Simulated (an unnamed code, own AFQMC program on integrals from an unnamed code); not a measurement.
# The germanium atom (triplet): AFQMC on the coupled-cluster ladder, aug-cc-pVTZ, part 2 of 2

unnamed code, Gaussian basis, and an in-house AFQMC program on its integrals; all values are calculated; aug-cc-pVTZ, frozen cores. Earlier steps stand in the parts before.

**14. Phaseless AFQMC, single-determinant trial on UHF**

It reads the integrals that the CCSD(T) run on this determinant wrote.

The run is started by

```
afqmc ham --method phaseless --trial hf --walkers 4000 --populations 20 --least-time 40 --time-step 0.005 --steps-per-block 20 --equilibration-blocks 112 --max-blocks 4000 --target-error 0.00036 --factor-cut 1e-05 --start spin_pure --seed 8569 --taylor-order 6
```

What it wrote:

```text
orbitals 45  electrons 3 1  factors 310 of 375
reference energy -2075.36117488 Eh
CCSD correlation -0.06550840 Eh in 9 cycles, weight of the determinant in the CISD state 0.9435
energy of the start -2075.361257 Eh
 block  time / (1/Eh)  mean weight  energy / Eh
     1     0.100  1.0001  -2075.370299
     2     0.200  1.0003  -2075.377848
     3     0.300  1.0002  -2075.383849
     4     0.400  1.0002  -2075.388971
     5     0.500  1.0003  -2075.393183
     6     0.600  1.0003  -2075.396808
     7     0.700  1.0002  -2075.400174
     8     0.800  1.0000  -2075.403865
     9     0.900  1.0002  -2075.406615
    10     1.000  1.0002  -2075.409072
    13     1.300  1.0001  -2075.413912
    17     1.700  1.0000  -2075.418112
    21     2.100  1.0001  -2075.421834
    25     2.500  1.0001  -2075.423188
    29     2.900  1.0002  -2075.424510
    33     3.300  1.0001  -2075.425248
    37     3.700  1.0001  -2075.426197
    41     4.100  1.0001  -2075.427827
    45     4.500  0.9998  -2075.426974
    49     4.900  1.0000  -2075.427595
    53     5.300  0.9996  -2075.427883
    57     5.700  1.0001  -2075.427444
    61     6.100  1.0000  -2075.427536
    65     6.500  0.9999  -2075.426912
    69     6.900  1.0000  -2075.428425
    73     7.300  1.0002  -2075.428130
    77     7.700  0.9998  -2075.429210
    81     8.100  0.9996  -2075.428712
    85     8.500  1.0000  -2075.427131
    89     8.900  0.9999  -2075.428106
    93     9.300  0.9998  -2075.427081
    97     9.700  0.9999  -2075.428288
   101    10.100  1.0001  -2075.428586
   105    10.500  0.9999  -2075.427131
   109    10.900  1.0002  -2075.426834
   113    11.300  1.0001  -2075.427949
   117    11.700  1.0001  -2075.428187
   121    12.100  1.0001  -2075.426450
   125    12.500  0.9999  -2075.427663
   129    12.900  1.0000  -2075.426126
   133    13.300  0.9998  -2075.427545
   137    13.700  1.0000  -2075.426635
   141    14.100  1.0001  -2075.426935
   145    14.500  1.0000  -2075.427784
   149    14.900  1.0002  -2075.427864
   153    15.300  0.9999  -2075.427965
   157    15.700  0.9998  -2075.426987
   161    16.100  1.0000  -2075.427893
   165    16.500  1.0001  -2075.427497
   169    16.900  1.0000  -2075.425541
   173    17.300  0.9999  -2075.427398
   177    17.700  0.9999  -2075.427411
   181    18.100  1.0000  -2075.426316
   185    18.500  1.0000  -2075.427122
   189    18.900  0.9998  -2075.426880
error from the spread of 20 populations
energy -2075.427104 +/- 0.000301 Eh
```

Energy -56475.2486 ± 0.0082 eV. Caveats: constraint bias not in the error.

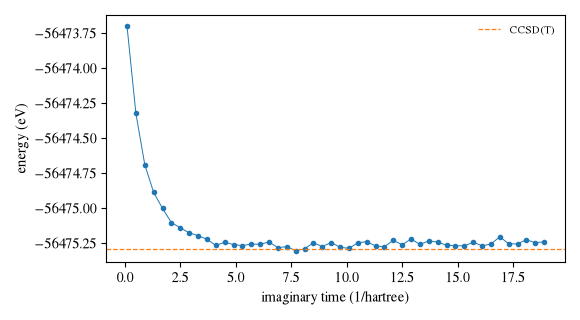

Block energies along the walk.

**15. Free-projection AFQMC, CISD trial on UHF**

It reads the integrals that the CCSD(T) run on this determinant wrote.

The run is started by

```
afqmc ham --method free --trial cisd --walkers 4000 --time-step 0.03 --max-blocks 4000 --target-error 0.00014 --factor-cut 1e-05 --seed 9451 --times 0,0.3,0.6,1.2,1.8,2.4,3.6,4.8,6 --taylor-order 8
```

What it wrote:

```text
orbitals 45  electrons 3 1  factors 310 of 375
reference energy -2075.36117488 Eh
CCSD correlation -0.06550840 Eh in 9 cycles, weight of the determinant in the CISD state 0.9435
repeat  energy at the last time / Eh  error
    10  -2075.429242  0.000028
    20  -2075.429242  0.000021
    30  -2075.429216  0.000018
time / (1/Eh)  energy / Eh  error  mean overlap
  0.00  -2075.426685  0.000001  1.0600
  0.30  -2075.427865  0.000004  1.0584
  0.60  -2075.428439  0.000007  1.0577
  1.20  -2075.428911  0.000008  1.0593
  1.80  -2075.429089  0.000009  1.0602
  2.40  -2075.429149  0.000011  1.0612
  3.60  -2075.429211  0.000014  1.0606
  4.80  -2075.429224  0.000012  1.0625
  6.00  -2075.429225  0.000020  1.0625
energy -2075.429225 +/- 0.000020 Eh
```

Energy -56475.3063 ± 0.0005 eV. Caveats: remainder of the start not in the error.

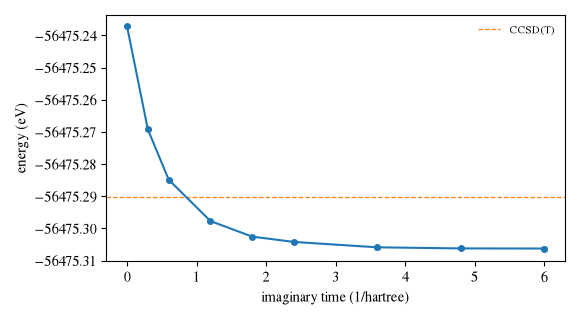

Energy against projection time, with error bars.

**16. All levels side by side**

The full CI on restricted orbitals is not used as the yardstick for these unrestricted rows.

On the UHF determinant, counted from CCSDT(Q) (a yardstick, not exact):

```
                                                              level  energy (eV)  from CCSDT(Q) (meV)  statistical error (meV)
                                                                 HF  -56473.4545              +1851.7                               
                                                                MP2  -56474.8336               +472.6                               
                                                               CCSD  -56475.2371                +69.1                               
                                                            CCSD(T)  -56475.2901                +16.1                               
                                                           CCSDT(Q)  -56475.3062                  0.0                               
              Phaseless AFQMC, CISD trial, step 0.005, 4000 walkers  -56475.3008                 +5.4                      0.9
Phaseless AFQMC, single-determinant trial, step 0.005, 4000 walkers  -56475.2486                +57.6                      8.2
         Free-projection AFQMC, CISD trial, step 0.03, 4000 walkers  -56475.3063                 -0.1                      0.5
```

The functionals' totals stand on their own zeros and serve differences with other points: PBE -56508.287 eV; r2SCAN -56516.492 eV; PBE0 -56509.749 eV; B3LYP -56518.193 eV; wB97M-V -56513.880 eV; B2PLYP -56505.755 eV.

**17. Summary of results**

What follows sums up all 2 parts.

```
                                                      quantity            value
                                  CCSD(T) on UHF from CCSDT(Q)        +16.1 meV
              Phaseless AFQMC, CISD trial on UHF from CCSDT(Q)   +5.4 ± 0.9 meV
Phaseless AFQMC, single-determinant trial on UHF from CCSDT(Q)  +57.6 ± 8.2 meV
        Free-projection AFQMC, CISD trial on UHF from CCSDT(Q)   -0.1 ± 0.5 meV
```

What this shows: On UHF the phaseless walk with the CISD trial lies +5.4 meV from CCSDT(Q), 6 times its error bar. A single-determinant trial moves the result by +52.2 meV. Free projection has no constraint; at the last time it gives -0.1 ± 0.5 meV, and from a start that isn't spin pure other spins can mix in. Error bars are statistical and leave out the constraint, the time step and what remains of the start.
